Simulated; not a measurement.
# Is CaGePd in the AlB2 type a stable metal?

Question: is the lattice of CaGePd in the AlB2 type stable, and if so, what are its coupling constant and resistivity?

Method: DFT LDA, scalar-relativistic, plane waves, PAW; PAW set soft_1.

The structure was built from a prototype and need not be the compound's stable phase.

## 1. The starting structure

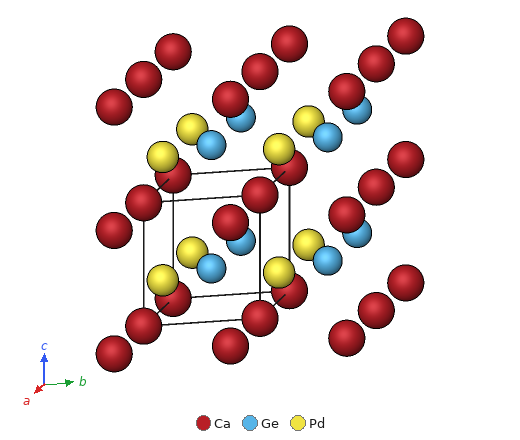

Start, viewed slightly off an axis; calcium red, germanium blue, palladium yellow. 2×2×2 cells are drawn. Some periodic images of atoms are drawn too.

## 2. Rough relaxation

Large forces or a large pressure at the start call for a first relaxation with loose thresholds.

The input, input.yaml:

```yaml
crystal:
  lattice:
    - [4.46145, 0.0, 0.0]
    - [-2.23073, 3.86373, 0.0]
    - [0.0, 0.0, 4.68453]
  atoms:
    - { symbol: Ca, position: [0.0, 0.0, 0.0] }
    - { symbol: Ge, position: [0.33333333, 0.66666667, 0.5] }
    - { symbol: Pd, position: [0.66666667, 0.33333333, 0.5] }
kpoints:
  mp_grid: { grid: [6, 6, 4] }
hamiltonian:
  xc: lda
  pseudopotentials: { kind: paw, paw: { folder: soft_1 }, xc_functional: pbe }
scf:
  occupations: { method: gaussian, width: 0.1 }
output:
  forces: true
  stress: true
  eigenvalues: true
relax:
  adjacent_minimum: "off"
  f_tol: 0.05
  max_steps: 80
  cell: { stress_tol: 0.5 }
```

The run is started by

```
> dft run input.yaml --threads 4 --pin off --max-ram 12288MiB --backend cpu --events-out ev --progress --plain --runs-dir out
```

Numbers of over 12 decimals in the logs are rounded to 6 here.

What it wrote:

```text
The last accepted step is kept in <dir> (removed where the run ends without a failure and the disk answers)
Engine: dft, aarch64-unknown-linux-gnu
Pseudopotentials: kind: paw
Pseudopotential: Ca, paw, valence charge 10, recommended cutoff 420 eV (normal), soft_1/Ca.paw
Pseudopotential: Ge, paw, valence charge 14, recommended cutoff 420 eV (normal), soft_1/Ge.paw
Pseudopotential: Pd, paw, valence charge 18, recommended cutoff 420 eV (normal), soft_1/Pd.paw
Functional definition: SPW92
  exchange = slater_x
  correlation = pw_c
Crystal: 3 atoms, lattice volume = 80.751 Å³
Basis set: ecut = 420 eV, 1545 PW (Γ)
Bands: 26, of which v1, the nominal top of the filled ones, is band 21 counted from 1 (20 counted from 0)
Symmetry: 12 space group operations
Space group: P-6m2 (ITA 187), of the structure as read, at distance tolerance 4.3e-5 Å
k-points: 21 of 144 (time reversal used)
Non-local potential: Ca, projectors of the file, l = 0: 3, l = 1: 2, l = 2: 2
Non-local potential: Ge, projectors of the file, l = 0: 2, l = 1: 2, l = 2: 3, l = 3: 1
Non-local potential: Pd, projectors of the file, l = 0: 2, l = 1: 2, l = 2: 2, l = 3: 1
PAW form: soft (Blöchl's): semilocal exchange-correlation on the pseudo side does not see the compensation charge
PAW frozen core: Ca, regenerated for the run's functional, and the local potential with it (the file was generated under x = pbe(κ = 0.804, μ = 0.219515), c = pbe(β = 0.066725))
PAW frozen core: Ge, regenerated for the run's functional, and the local potential with it (the file was generated under x = pbe(κ = 0.804, μ = 0.219515), c = pbe(β = 0.066725))
PAW frozen core: Pd, regenerated for the run's functional, and the local potential with it (the file was generated under x = pbe(κ = 0.804, μ = 0.219515), c = pbe(β = 0.066725))
PAW one-centre angular grid: Ca, 110 points (default); XC on 64 Gauss nodes
PAW one-centre angular grid: Ge, 590 points (default); XC on 64 Gauss nodes
PAW one-centre angular grid: Pd, 590 points (default); XC on 64 Gauss nodes
Initial density: superposition of atomic densities (chi_scale 0.1, normalization cell, long waves kept (reshape's long-wave potential 0.00 eV rms))
Initial wavefunctions: pseudopotential atomic-orbital guess
Functional: x = slater, c = lda
SCF iter   1: F=—  HF=-12851.233534 eV  |F-HF|=—  |Δ(HF+E_count)|=         —  Δρ=4.30e-1  dr2=3.32e2  ethr=3.10e-3  ⟨swp⟩=7.2  Hψ=2851  notcnv=0
preconditioner: auto → Kerker (q_TF=auto, 2.447 Å⁻¹)  [metal: Δε(μ)=0.002 eV  Ē_g=3.548 eV  σ=0.100 eV  W_gap=0.01  n_scr=20 (ndim 8)  ℏωp=16.5 eV  f_vac=0.000  D(μ)=11.93/eV (n_scr^D=198)]
SCF iter   2: F=—  HF=-12837.646737 eV  |F-HF|=—  |Δ(HF+E_count)|=    1.36e1  Δρ=1.08e-1  dr2=1.46e1  ethr=3.10e-3  ⟨swp⟩=5.2  Hψ=1499  notcnv=0
SCF iter   3: F=—  HF=-12835.146532 eV  |F-HF|=—  |Δ(HF+E_count)|=    2.50e0  Δρ=4.89e-2  dr2=3.44e0  ethr=3.10e-3  ⟨swp⟩=3.2  Hψ=1290  notcnv=0  defer=11
SCF iter   4: F=—  HF=-12834.396986 eV  |F-HF|=—  |Δ(HF+E_count)|=   7.50e-1  Δρ=1.29e-2  dr2=2.92e-1  ethr=3.10e-3  ⟨swp⟩=3.8  Hψ=1132  notcnv=0  defer=10
SCF iter   5: F=—  HF=-12834.343724 eV  |F-HF|=—  |Δ(HF+E_count)|=   5.33e-2  Δρ=3.57e-3  dr2=2.02e-2  ethr=6.96e-4  ⟨swp⟩=2.9  Hψ=1052  notcnv=0  defer=11
SCF iter   6: F=—  HF=-12834.337301 eV  |F-HF|=—  |Δ(HF+E_count)|=   6.42e-3  Δρ=2.08e-3  dr2=8.47e-3  ethr=4.80e-5  ⟨swp⟩=2.4  Hψ=838  notcnv=0  defer=11
SCF iter   7: F=—  HF=-12834.335550 eV  |F-HF|=—  |Δ(HF+E_count)|=   1.75e-3  Δρ=1.28e-3  dr2=3.99e-3  ethr=2.02e-5  ⟨swp⟩=2.0  Hψ=779  notcnv=0  defer=11
SCF iter   8: F=—  HF=-12834.334819 eV  |F-HF|=—  |Δ(HF+E_count)|=   7.31e-4  Δρ=5.45e-4  dr2=7.13e-4  ethr=9.50e-6  ⟨swp⟩=1.7  Hψ=558  notcnv=0  defer=11
SCF iter   9: F=—  HF=-12834.334695 eV  |F-HF|=—  |Δ(HF+E_count)|=   1.24e-4  Δρ=2.61e-4  dr2=1.57e-4  ethr=1.70e-6  ⟨swp⟩=1.4  Hψ=549  notcnv=0  defer=11
SCF iter  10: F=—  HF=-12834.334650 eV  |F-HF|=—  |Δ(HF+E_count)|=   4.51e-5  Δρ=4.96e-5  dr2=4.31e-6  ethr=3.75e-7  ⟨swp⟩=2.0  Hψ=761  notcnv=0  defer=11
SCF iter  11: F=—  HF=-12834.334648 eV  |F-HF|=—  |Δ(HF+E_count)|=   2.32e-6  Δρ=1.58e-5  dr2=4.11e-7  ethr=1.03e-8  ⟨swp⟩=1.8  Hψ=588  notcnv=0  defer=11
SCF iter  12: F=-12834.334648 eV  HF=-12834.334648 eV  |F-HF|=1.24e-8  |Δ(HF+E_count)|=   6.08e-8  Δρ=3.99e-6  dr2=2.42e-8  ethr=2.38e-10  ⟨swp⟩=8.3  Hψ=2632  notcnv=0
SCF 1 converged in 12 iterations: F = -12834.334648 eV  dr2 = 2.42e-8
  greatest PAW one-centre occupation: 0.999 electrons in one spin orbital (limit 2), on the Pd atom at site 2 (counted from 0), in its partial waves of l = 0
relax step   1: F+E_penalty+E_count = -12834.33464771 eV  Δ(F+E_penalty+E_count) = +0.000e0 eV  max|allowed force component| = 4.009e-17 eV/Å  Δτ_max = 0.0000 Å  P = -12.225 GPa  Ω = 80.751 Å³  (12 SCF iters, dr2 threshold 1.00e-7 eV, accepted)
Crystal: 3 atoms, lattice volume = 70.464 Å³
Basis set: ecut = 420 eV, 1413 PW (Γ)
Initial density: handed on by an earlier stage of this run
Initial wavefunctions: those handed on with the density
iter 1 solved again at ethr=2.96e-3 eV; its pass at ethr=3.10e-3 eV (dr2=1.24e0 eV) is discarded
SCF iter   1: F=—  HF=-12835.207617 eV  |F-HF|=—  |Δ(HF+E_count)|=         —  Δρ=3.04e-2  dr2=1.26e0  ethr=2.96e-3  ⟨swp⟩=1.0  Hψ=2803  notcnv=0
preconditioner: auto → Resta (q_TF=auto, 2.503 Å⁻¹)  ε∞=3.5  [insulator: Δε(μ)=0.104 eV  Ē_g=15.977 eV  σ=0.100 eV  W_gap=0.53  n_scr=20 (ndim 8)  ℏωp=25.0 eV  f_vac=0.000  D(μ)=2.31/eV (n_scr^D=20)  ε∞_Penn≈3.5]
SCF iter   2: F=—  HF=-12835.030161 eV  |F-HF|=—  |Δ(HF+E_count)|=   1.77e-1  Δρ=9.49e-3  dr2=1.45e-1  ethr=2.96e-3  ⟨swp⟩=2.0  Hψ=746  notcnv=0
SCF iter   3: F=—  HF=-12835.001300 eV  |F-HF|=—  |Δ(HF+E_count)|=   2.89e-2  Δρ=2.67e-3  dr2=1.15e-2  ethr=3.46e-4  ⟨swp⟩=1.1  Hψ=718  notcnv=0  defer=1
SCF iter   4: F=—  HF=-12834.998562 eV  |F-HF|=—  |Δ(HF+E_count)|=   2.74e-3  Δρ=3.78e-4  dr2=8.36e-5  ethr=2.73e-5  ⟨swp⟩=2.0  Hψ=701  notcnv=0  defer=1
SCF iter   5: F=—  HF=-12834.998551 eV  |F-HF|=—  |Δ(HF+E_count)|=   1.13e-5  Δρ=1.51e-4  dr2=1.37e-5  ethr=1.99e-7  ⟨swp⟩=2.0  Hψ=870  notcnv=0  defer=1
SCF iter   6: F=—  HF=-12834.998535 eV  |F-HF|=—  |Δ(HF+E_count)|=   1.60e-5  Δρ=4.04e-5  dr2=1.14e-6  ethr=3.25e-8  ⟨swp⟩=2.0  Hψ=859  notcnv=0  defer=1
SCF iter   7: F=-12834.998535 eV  HF=-12834.998535 eV  |F-HF|=2.10e-8  |Δ(HF+E_count)|=   4.38e-8  Δρ=7.59e-6  dr2=4.66e-8  ethr=7.14e-10  ⟨swp⟩=6.4  Hψ=2124  notcnv=0
SCF 2 converged in 7 iterations: F = -12834.998535 eV  dr2 = 4.66e-8
[...]
SCF iter   2: F=—  HF=-12835.209231 eV  |F-HF|=—  |Δ(HF+E_count)|=   1.38e-1  Δρ=1.09e-2  dr2=5.38e-2  ethr=1.99e-3  ⟨swp⟩=2.0  Hψ=832  notcnv=0
preconditioner: auto → Resta (q_TF=auto, 2.555 Å⁻¹)  ε∞=3.6  [insulator: Δε(μ)=0.132 eV  Ē_g=16.515 eV  σ=0.100 eV  W_gap=0.65  n_scr=20 (ndim 8)  ℏωp=26.6 eV  f_vac=0.000  D(μ)=1.67/eV (n_scr^D=8)  ε∞_Penn≈3.6]
SCF iter   3: F=—  HF=-12835.195233 eV  |F-HF|=—  |Δ(HF+E_count)|=   1.40e-2  Δρ=4.18e-3  dr2=1.45e-2  ethr=1.28e-4  ⟨swp⟩=2.0  Hψ=882  notcnv=0  defer=4
SCF iter   4: F=—  HF=-12835.190951 eV  |F-HF|=—  |Δ(HF+E_count)|=   4.28e-3  Δρ=1.25e-3  dr2=1.61e-3  ethr=3.45e-5  ⟨swp⟩=2.6  Hψ=863  notcnv=0  defer=4
SCF iter   5: F=—  HF=-12835.190359 eV  |F-HF|=—  |Δ(HF+E_count)|=   5.92e-4  Δρ=2.60e-4  dr2=6.59e-5  ethr=3.83e-6  ⟨swp⟩=2.0  Hψ=863  notcnv=0  defer=4
SCF iter   6: F=—  HF=-12835.190328 eV  |F-HF|=—  |Δ(HF+E_count)|=   3.05e-5  Δρ=7.68e-5  dr2=4.23e-6  ethr=1.57e-7  ⟨swp⟩=2.0  Hψ=868  notcnv=0  defer=6
SCF iter   7: F=-12835.190328 eV  HF=-12835.190328 eV  |F-HF|=6.49e-9  |Δ(HF+E_count)|=   4.26e-7  Δρ=1.05e-5  dr2=6.52e-8  ethr=7.14e-10  ⟨swp⟩=5.5  Hψ=2501  notcnv=0
SCF 3 converged in 7 iterations: F = -12835.190328 eV  dr2 = 6.52e-8
relax step   3: F+E_penalty+E_count = -12835.19032798 eV  Δ(F+E_penalty+E_count) = -1.918e-1 eV  max|allowed force component| = 5.551e-17 eV/Å  Δτ_max = 0.0000 Å  P = +0.960 GPa  Ω = 62.314 Å³  energy of the carried Pulay correction = +1.988e-3 eV  (7 SCF iters, dr2 threshold 3.00e-7 eV, accepted)
[...]
relax step   4: F+E_penalty+E_count = -12835.21972043 eV  Δ(F+E_penalty+E_count) = -2.939e-2 eV  max|allowed force component| = 4.934e-17 eV/Å  Δτ_max = 0.0000 Å  P = +0.054 GPa  Ω = 61.827 Å³  energy of the carried Pulay correction = +2.042e-3 eV  (7 SCF iters, dr2 threshold 3.00e-7 eV, accepted)
[...]
relax step   5: F+E_penalty+E_count = -12835.25741196 eV  Δ(F+E_penalty+E_count) = -3.769e-2 eV  max|allowed force component| = 8.635e-17 eV/Å  Δτ_max = 0.0000 Å  P = +0.295 GPa  Ω = 60.014 Å³  energy of the carried Pulay correction = +2.260e-3 eV  (6 SCF iters, dr2 threshold 3.00e-7 eV, accepted)
[...]
relax step   6: F+E_penalty+E_count = -12835.25436222 eV  Δ(F+E_penalty+E_count) = +3.050e-3 eV  max|allowed force component| = 5.551e-17 eV/Å  Δτ_max = 0.0000 Å  P = +0.322 GPa  Ω = 58.604 Å³  energy of the carried Pulay correction = +2.433e-3 eV  (7 SCF iters, dr2 threshold 3.00e-7 eV, rejected (line search))
[...]
relax step   7: F+E_penalty+E_count = -12835.26168016 eV  Δ(F+E_penalty+E_count) = -4.268e-3 eV  max|allowed force component| = 7.093e-17 eV/Å  Δτ_max = 0.0000 Å  P = -0.066 GPa  Ω = 59.590 Å³  energy of the carried Pulay correction = +2.310e-3 eV  (7 SCF iters, accepted)
Initial wavefunctions: pseudopotential atomic-orbital guess (no wavefunctions were taken with the density)
iter 1 solved again at ethr=1.48e-6 eV; its pass at ethr=3.10e-3 eV (dr2=6.22e-4 eV) is discarded
SCF iter   1: F=—  HF=-12835.259694 eV  |F-HF|=—  |Δ(HF+E_count)|=         —  Δρ=2.56e-4  dr2=4.90e-6  ethr=1.48e-6  ⟨swp⟩=2.7  Hψ=3642  notcnv=0
preconditioner: auto → Resta (q_TF=auto, 2.574 Å⁻¹)  ε∞=3.7  [insulator: Δε(μ)=0.138 eV  Ē_g=16.646 eV  σ=0.100 eV  W_gap=0.60  n_scr=20 (ndim 8)  ℏωp=27.2 eV  f_vac=0.000  D(μ)=3.32/eV (n_scr^D=26)  ε∞_Penn≈3.7]
SCF iter   2: F=—  HF=-12835.259690 eV  |F-HF|=—  |Δ(HF+E_count)|=   3.94e-6  Δρ=1.33e-4  dr2=1.65e-6  ethr=1.17e-8  ⟨swp⟩=2.0  Hψ=966  notcnv=0
SCF iter   3: F=—  HF=-12835.259693 eV  |F-HF|=—  |Δ(HF+E_count)|=   2.88e-6  Δρ=3.84e-5  dr2=1.19e-7  ethr=3.93e-9  ⟨swp⟩=2.1  Hψ=784  notcnv=0
SCF iter   4: F=—  HF=-12835.259693 eV  |F-HF|=—  |Δ(HF+E_count)|=   1.66e-8  Δρ=3.22e-6  dr2=4.19e-9  ethr=2.83e-10  ⟨swp⟩=2.3  Hψ=813  notcnv=0
iter 5 did not close the SCF: its close was put off for the readings that it lacked (scf_convergence_deferred on its scf_iter line)
SCF iter   5: F=-12835.259693 eV  HF=-12835.259693 eV  |F-HF|=1.49e-10  |Δ(HF+E_count)|=  2.95e-10  Δρ=9.65e-7  dr2=2.95e-10  ethr=9.98e-12  ⟨swp⟩=2.0  Hψ=869  notcnv=0
SCF iter   6: F=-12835.259693 eV  HF=-12835.259693 eV  |F-HF|=1.09e-11  |Δ(HF+E_count)|=  2.76e-10  Δρ=2.20e-7  dr2=1.09e-11  ethr=1.00e-12  ⟨swp⟩=2.0  Hψ=1765  notcnv=0
SCF 8 converged in 6 iterations: F = -12835.259693 eV  dr2 = 1.09e-11
relax step   8: F+E_penalty+E_count = -12835.25969308 eV  Δ(F+E_penalty+E_count) = +1.987e-3 eV  max|allowed force component| = 7.401e-17 eV/Å  Δτ_max = 0.0000 Å  P = -0.069 GPa  Ω = 59.590 Å³  stress off target by 9.45e-2 GPa  SCF on the basis re-selected at this cell (its energy is not comparable with the rows above)  (6 SCF iters)
basis re-selected at this cell: Δ(F+E_penalty+E_count) = +1.987e-3 eV, ΔP = -0.003 GPa vs the last step (what re-selecting the basis moved, of the pressure what is left beyond the Pulay correction that the steps carried, after the strain that the cell walked since its last selection, with what the two solves' SCF thresholds leave and, on support functions, any second-order correction that the steps lacked; it is no measure of the basis error at this ecutwfc). The dense FFT grid was sized anew with the basis: this SCF ran on 30×30×27 points, the steps before it on 30×30×32, so part of this shift can come from that change (see relax.cell in the input reference). [rest of the remark cut]
SCF converged after 6 iterations
Free energy (F): -12835.259693 eV
Harris-Foulkes:  -12835.259693 eV  (|F-HF|=1.09e-11)
Internal energy: -12835.243120 eV  (E = F + TS)
E sigma→0 (E₀):  -12835.251406 eV
Entropy (-TS):   -0.016573 eV (-5.524 meV/atom)
Fermi energy:    11.687743 eV
--- Per-component energies (eV) ---
  E_band       = -489.537890
  E_kinetic    = 800.454133
  E_local      = -5358.345347  (includes V_loc(G=0)·N_el)
  E_nonlocal   = 688.914563
  E_hartree    = 2288.837082
  E_xc         = -337.625017
  E_vxc        = -401.406160  (∫ρ·V_xc dr)
  E_paw        = -6440.038522  (= ΣΔE_a)
  E_vpaw       = -796.829564  (= ΣTr[D̂ρ^β])
  E_aug_tail   = 0.000212  (compensation charges beyond the density's cutoff)
  E_ewald      = -4480.312450
  E_core_change = 2.872227  (= ΣΔE_core)
  E_smearing   = -0.016573  (= −TS)
  E_closure    = 0.000000  (closes the sum)
  Σ components = -12835.259693   (vs F -12835.259693, Δ=0.00e0)
--- Forces (eV/Å), atoms counted from 1 ---
  atom   1  Ca    -0.00000000     0.00000000     0.00000000
  atom   2  Ge    -0.00000000     0.00000000     0.00000000
  atom   3  Pd    -0.00000000    -0.00000000     0.00000000
  max |Σ_I F_I| component: 1.11e-16 eV/Å
--- Stress (GPa, compression-positive) ---
       -0.094474      -0.000000       0.000000
       -0.000000      -0.094474       0.000000
        0.000000       0.000000      -0.017344
  P = ⅓ Tr σ = -0.0688 GPa (-0.688 kbar)
--- Band table (eV; the first three rows and the last of 21) ---
  k-point 0: bands = [... 17 lower, 8.8551, 8.8551, 12.5409, 12.8067, 12.8067, 13.3382, 14.9783, 16.1593, ... 1 higher]
  k-point 1: bands = [... 17 lower, 8.6891, 8.6891, 10.5023, 13.4416, 13.4416, 14.2796, 15.3270, 15.3270, ... 1 higher]
  k-point 2: bands = [... 17 lower, 8.5170, 8.5170, 9.6905, 14.9242, 14.9242, 14.9376, 14.9376, 15.3543, ... 1 higher]
  k-point 20: bands = [... 17 lower, 8.3418, 9.2714, 9.9744, 10.0377, 11.0704, 12.3922, 16.3448, 16.6102, ... 1 higher]
--- Relaxed structure (7 steps of the walk, 6 accepted, 1 SCFs on fresh bases) ---
  F+E_penalty+E_count = -12835.25969308 eV   max|allowed force component| = 7.401e-17 eV/Å   (the final SCF, on the basis selected at the relaxed cell)
  cell:  # Å, volume = 59.5897 Å³
    - [4.238372, 2.7424097428008813e-6, 0.0]
    - [-2.119188, 3.670536, 0.0]
    - [0.0, 0.0, 3.830384]
  atoms:
    - { symbol: Ca, position: [0, 0, 0.0] }
    - { symbol: Ge, position: [0.333333, 0.666667, 0.5] }
    - { symbol: Pd, position: [0.666667, 0.333333, 0.5] }
```

Elapsed: 12 s, on 4 threads of Arm Neoverse V1, shared host; peak memory 0.35 GiB; 43 s of CPU time.

Step by step:

```tsv
step	energy less that of the first step (eV)	largest force component (eV/Å)	pressure (GPa)	volume (Å³)
1	0.0000	0.0000	-12.23	80.75
2	-0.6639	0.0000	-7.25	70.46
3	-0.8557	0.0000	0.96	62.31
4	-0.8851	0.0000	0.05	61.83
5	-0.9228	0.0000	0.30	60.01
6	-0.9197	0.0000	0.32	58.60
7	-0.9270	0.0000	-0.07	59.59
8*	-0.9250	0.0000	-0.07	59.59
```

Relaxation steps marked * repeat the geometry before them on a plane-wave basis chosen anew for their cell, so energy and pressure can jump there. Relaxation step 6 was tried and not accepted.

Forces are held to the 12 operations that the run works with; a distortion that breaks them can't arise in this run.

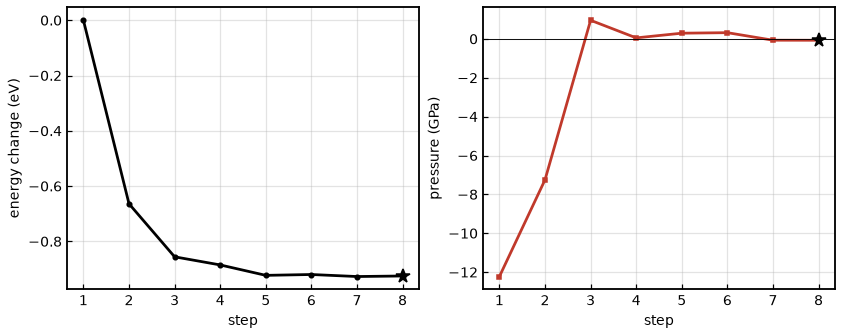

Energy and pressure along the relaxation. Stars mark steps on a basis chosen anew.

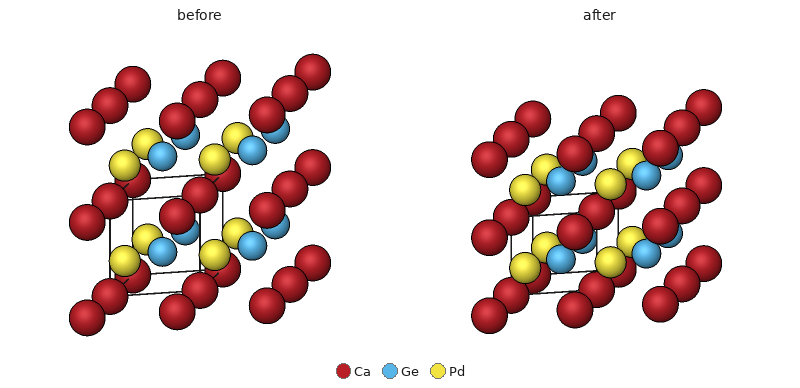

Before and after, at one scale.

```tsv
cell as run	before	after	change
a (Å)	4.461	4.238	-5.0 %
b (Å)	4.461	4.238	-5.0 %
c (Å)	4.685	3.830	-18.2 %
volume (Å³/atom)	26.92	19.86	-26.2 %
```

The relaxed structure:

```xyz
3
Lattice="4.2384 0.0000 0.0000 -2.1192 3.6705 0.0000 0.0000 0.0000 3.8304" Properties=species:S:1:pos:R:3 pbc="T T T"
Ca    0.0000    0.0000    0.0000
Ge    0.0000    2.4470    1.9152
Pd    2.1192    1.2235    1.9152
```

This step gave:

- pressure: -0.06876 GPa
- volume per atom: 19.86 Å³/atom
- metallic on mesh: yes
- gap on the k-mesh: 0 eV

The largest force is now zero by symmetry and the largest stress component 0.094 GPa.

## 3. Relaxing cell and atoms

The structure is brought to rest under this functional.

input.yaml, the sections that differ from step 2:

```yaml
crystal:
  lattice:
    - [4.2383717906, 2.7424e-06, 0.0]
    - [-2.1191882703, 3.6705362701, 0.0]
    - [0.0, 0.0, 3.8303840074]
  atoms:
    - { symbol: Ca, position: [0.0, 0.0, 0.0] }
    - { symbol: Ge, position: [0.3333333333, 0.6666666667, 0.5] }
    - { symbol: Pd, position: [0.6666666667, 0.3333333333, 0.5] }
kpoints:
  mp_grid: { grid: [9, 9, 8] }
relax:
  adjacent_minimum: "off"
  f_tol: 0.005
  max_steps: 80
  cell: { stress_tol: 0.05 }
# hamiltonian, scf, output: as in step 2
```

What it wrote:

```text
[the first part of the log is left out]
  E_paw        = -6439.982952  (= ΣΔE_a)
  E_vpaw       = -796.685938  (= ΣTr[D̂ρ^β])
  E_aug_tail   = 0.000218  (compensation charges beyond the density's cutoff)
  E_ewald      = -4564.736699
  E_core_change = 2.872227  (= ΣΔE_core)
  E_smearing   = -0.006250  (= −TS)
  E_closure    = -0.000000  (closes the sum)
  Σ components = -12835.330372   (vs F -12835.330372, Δ=0.00e0)
[...]
--- Stress (GPa, compression-positive) ---
        0.037927       0.000000       0.000000
        0.000000       0.037927       0.000000
        0.000000       0.000000       0.000927
  P = ⅓ Tr σ = 0.0256 GPa (0.256 kbar)
--- Band table (eV; the first three rows and the last of 60) ---
[...]
--- Relaxed structure (5 steps of the walk, 4 accepted, 1 SCFs on fresh bases) ---
[...]
cell:  # Å, volume = 57.8890 Å³
    - [4.297443, 2.780628574272828e-6, 0]
    - [-2.148724, 3.721694, 2.793195810073429e-18]
    - [0, 2.914836354443087e-18, 3.619472]
  atoms:
    - { symbol: Ca, position: [0, 0, 0] }
    - { symbol: Ge, position: [0.333333, 0.666667, 0.500000] }
    - { symbol: Pd, position: [0.666667, 0.333333, 0.500000] }
```

It took 19 s on 4 threads; peak memory 0.43 GiB.

Step by step:

```tsv
step	energy less that of the first step (eV)	largest force component (eV/Å)	pressure (GPa)	volume (Å³)
1	0.0000	0.0000	-0.16	59.59
2	-0.0194	0.0000	0.36	58.47
3	-0.0160	0.0000	-1.90	58.55
4	-0.0266	0.0000	0.09	58.05
5	-0.0271	0.0000	0.03	57.89
6	-0.0269	0.0000	0.03	57.89
```

The log counts 1 steps on a newly chosen plane-wave basis, not all of them marked here; energy and pressure can jump at such steps. Relaxation step 3 was tried and not accepted.

```tsv
conventional cell, symmetrised	before	after	change
a (Å)	4.238	4.297	+1.4 %
b (Å)	4.238	4.297	+1.4 %
c (Å)	3.830	3.619	-5.5 %
volume (Å³/atom)	19.86	19.30	-2.9 %
```

Final coordinates:

```xyz
3
Lattice="4.2974 0.0000 0.0000 -2.1487 3.7217 0.0000 0.0000 0.0000 3.6195" Properties=species:S:1:pos:R:3 pbc="T T T"
Ca    0.0000    0.0000    0.0000
Ge    0.0000    2.4811    1.8097
Pd    2.1487    1.2406    1.8097
```

Numbers from this step:

* pressure: 0.02559 GPa
* volume per atom: 19.30 Å³/atom

The largest force is now zero by symmetry and the largest stress component 0.038 GPa.

(Part 1 of 2 ends here.)

[Logs are printed without paths, hosts, clocks, repeated set-up lines and the standing remarks that a program may print on its own settings, such as how far it seeks lower states.]

[Hosts, paths, dates, database ids (printed as entryN), source tags and the programs' standing remarks are cut or masked in the printed files.]
